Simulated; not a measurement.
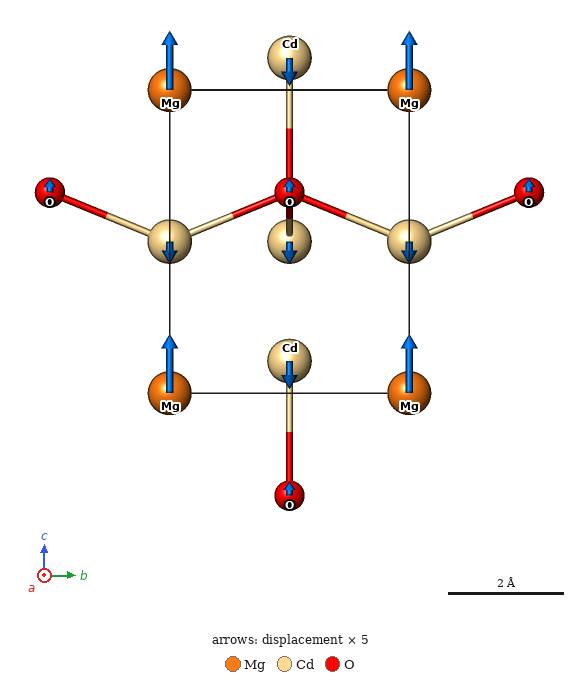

A relaxation of crystalline MgCd₃O (a generated structure, set up in P4mm) (coarse preliminary run). The starting structure is drawn; blue arrows show the displacements (the part carried along by the change of the cell is left out), 5 times their true length.

Style: ball-and-stick. Shown: the cell of the calculation, along the a axis.

Computed with DFT PBE, scalar-relativistic, plane waves, PAW. Set-up: plane-wave cutoff 420 eV; k-point mesh 4 × 4 × 4; occupations gaussian; smearing width 0.1 eV; no spin polarisation; cell and atoms relaxed; force threshold 0.04 eV/Å; at most 70 steps.

> What happened in the run?

The energy falls by 0.351 eV per cell of the calculation in 4 accepted moves (5 points after the start). The largest force component goes from 1.3 to 0.03 eV/Å. The pressure goes from 6.40 to 0.15 GPa. At 1 point the geometry stayed and the basis and grid were re-selected for the new cell (energy shift of 14.1 meV per cell of the calculation at most each time). The Mg atom moves most relative to the cell: 0.21 Å along +c. By element the largest moves are Mg 0.21 Å, Cd 0.10 Å, O 0.05 Å. The volume changes by +8.8 %, with a = b 4.193 → 4.400 Å (+4.9 %), c 5.305 → 5.241 Å (−1.2 %). Among the contacts that change: Cd–O 2.355 → 2.178 Å, Cd–O 2.266 → 2.407 Å. Among the angles between lasting bonds that change: O–Cd–O 135.4° → 132.1°, Cd–O–Cd 135.4° → 132.1°. The space group stays P4mm (No. 99).

Limits of the set-up: the k-point mesh may be coarse for a cell with partly filled bands.

The PBE cell relaxation behind this (5 atoms in its input) took 69 s on one thread of Intel Xeon at 2.5 GHz (Skylake/Cascade Lake), with a peak memory of 0.39 GiB. The command was `dft run input.yaml --threads 1 --pin off --max-ram 2560MiB --backend cpu --events-out ev --progress --plain --runs-dir out`. The host was shared with other jobs. The program was a development build.
